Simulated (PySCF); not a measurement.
## Electronic structure of C4H6BrClSi in real space

Input file:

```
{"job": {"kind": "uv", "xc": "CAM-B3LYP", "basis": "def2-SVPD", "nstates": 8, "ntriplets": 3}, "charge": 0, "multiplicity": 1}
C      2.827352    -0.556309     0.485830
C      1.644966    -0.341721     0.452008
Si    -0.172741    -0.020986     0.438462
C     -1.167945    -1.385124    -0.410237
Br    -0.824650     0.118409     2.586185
C     -0.508463     1.713110    -0.285885
Cl    -0.091713     1.731964    -2.026137
H      3.862891    -0.741276     0.508406
H     -2.235366    -1.181450    -0.364762
H     -0.993205    -2.345289     0.067768
H     -0.887943    -1.475840    -1.455304
H      0.096933     2.480721     0.192627
H     -1.554507     2.004277    -0.206690
```

Launched as:

```sh
OMP_NUM_THREADS=1 python probes_run.py task.json out
```

Geometry: GFN2-xTB.

Level of theory: CAM-B3LYP/def2-SVPD, SCF density, gas phase in PySCF.

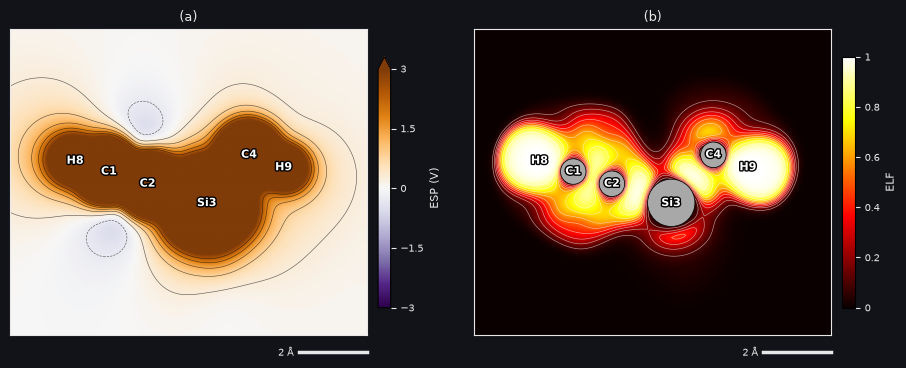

Figure 1. (a) electrostatic potential; (b) ELF on the plane of atoms Si3, C4 and H9. Grey discs cover the atomic cores in the ELF map.

Interpret the plot.

Atoms in the plane: C, Si and H.
C–C (1.20 Å): the ELF peaks at about 0.85 between the atoms (a short, multiple covalent bond).
C–Si (1.85 Å): the ELF peaks at about 1 between the atoms; a covalent bond.
C–H (1.05 Å): the ELF climbs to about 1 towards the hydrogen, as it does in any bond to H; a covalent bond by its length.
C–Si (1.89 Å): the ELF peaks at about 0.95 between the atoms, as expected for a covalent bond.
In this plane, outside the dense part of the molecule, the potential is most negative (−0.5 V) near C2.

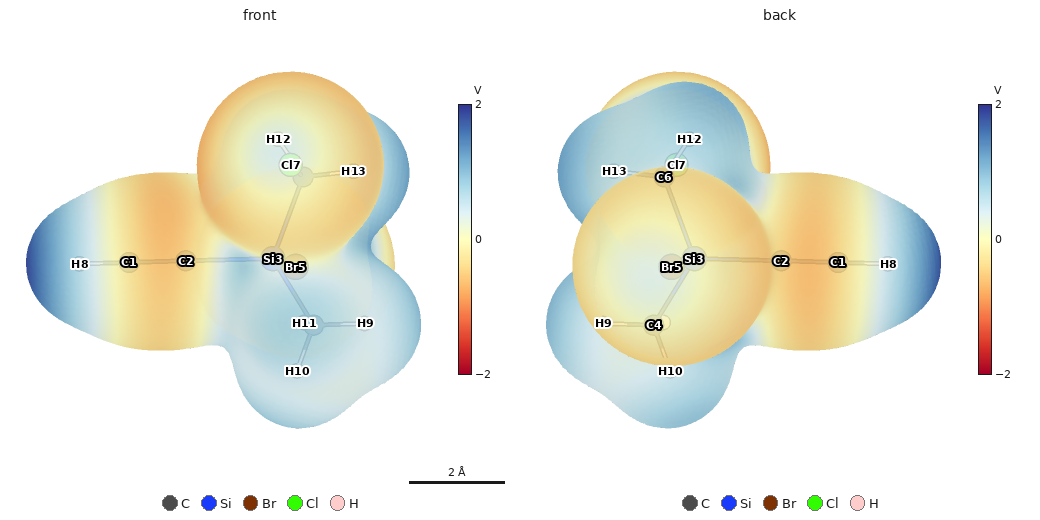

Figure 2. The molecular electrostatic potential painted on the density surface at 0.002 e/bohr³, seen from the front and from behind; red is negative and blue positive.

Describe the electrostatic potential map.

The most negative region (about −0.7 V, or −16 kcal/mol for a unit charge) lies over C1, C2 and Cl7, the most positive (about +1.7 V, or +39 kcal/mol for a unit charge) over H8. Br5 shows a σ-hole: about +0.3 V, or +7 kcal/mol for a unit charge at the tip opposite its bond, against about −0.4 V, or −9 kcal/mol for a unit charge on its flanks. Cl7 shows a σ-hole: about +0.3 V, or +7 kcal/mol for a unit charge at the tip opposite its bond, against about −0.4 V, or −9 kcal/mol for a unit charge on its flanks.

How polar is the molecule by this calculation?

Its dipole moment is 0.73 D.

Cost: the TDDFT CAM-B3LYP/def2-SVPD run behind this (13 atoms in its input) took 2 min on one thread of Arm Neoverse N1, with a peak memory of 1 GiB. The host was shared with other jobs, which can slow a run.
